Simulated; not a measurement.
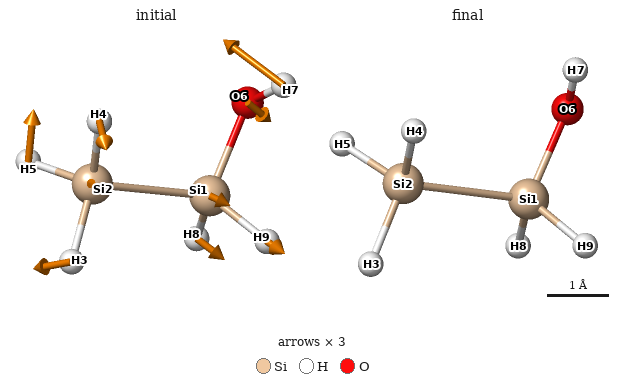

The structure of Si$_{2}$H$_{6}$O before (left) and after (right) a relaxation, at one scale. The orange arrows give the displacements, magnified 3 times.

A ball-and-stick model, seen at a tilt.

The run prepares the start of a later molecular dynamics calculation, from a guessed geometry.

The calculation used an electronic-structure code, RKS r2SCANh/def2-SVP.

Input
```yaml
crystal:
  periodic: [false, false, false]
  atoms:
    - { symbol: Si, position_ang: [0.0, 0.0, 0.0] }
    - { symbol: Si, position_ang: [0.0, 0.0, 2.22] }
    - { symbol: H, position_ang: [-1.3148, -0.4067, 2.7074] }
    - { symbol: H, position_ang: [1.0096, -0.9353, 2.7074] }
    - { symbol: H, position_ang: [0.3052, 1.342, 2.7074] }
    - { symbol: O, position_ang: [1.5842, 0.0, -0.5594] }
    - { symbol: H, position_ang: [1.9006, -0.9521, -0.6761] }
    - { symbol: H, position_ang: [-0.6877, 1.1914, -0.4862] }
    - { symbol: H, position_ang: [-0.6877, -1.1914, -0.4862] }
basis:
  gaussian: { orbitals: def2-SVP }
hamiltonian:
  xc: r2scanh
relax:
  f_tol: 0.02
  max_steps: 40
```

Command:
```bash
dft run input.yaml --threads 1 --pin off --max-ram 2048MiB --backend cpu --events-out ev --progress --plain --runs-dir out
```

Question: Describe what moved and what it gained.

Answer: The energy falls by 0.276 eV in 7 accepted moves (9 points after the start). Largest force component: 2.1 eV/Å at the start, 0.0067 eV/Å at the end. The line search rejected the trial steps at points 6, 8 of the run, counted from 0. The forces were under the threshold at step 5 (counted from 0), but the run went on from there. H7 moves most after the best rigid fit: 0.46 Å. By element the largest moves are H 0.46 Å, O 0.21 Å, Si 0.13 Å. Near-neighbour distances that change, for instance: Si1–Si2 2.220 → 2.351 Å, O6–H7 1.010 → 0.961 Å, Si1–H9 1.459 → 1.498 Å, Si1–H8 1.459 → 1.487 Å. Among the angles between lasting bonds that change: Si1–O6–H7 109.5° → 116.7°, O6–Si1–H8 109.5° → 105.9°, O6–Si1–H9 109.5° → 112.0°. Among other motions, groups turn about Si1–O6 by about 35°. The run took 38 s on 1 thread of Arm Neoverse V2, on a shared host, peak memory 0.17 GiB.
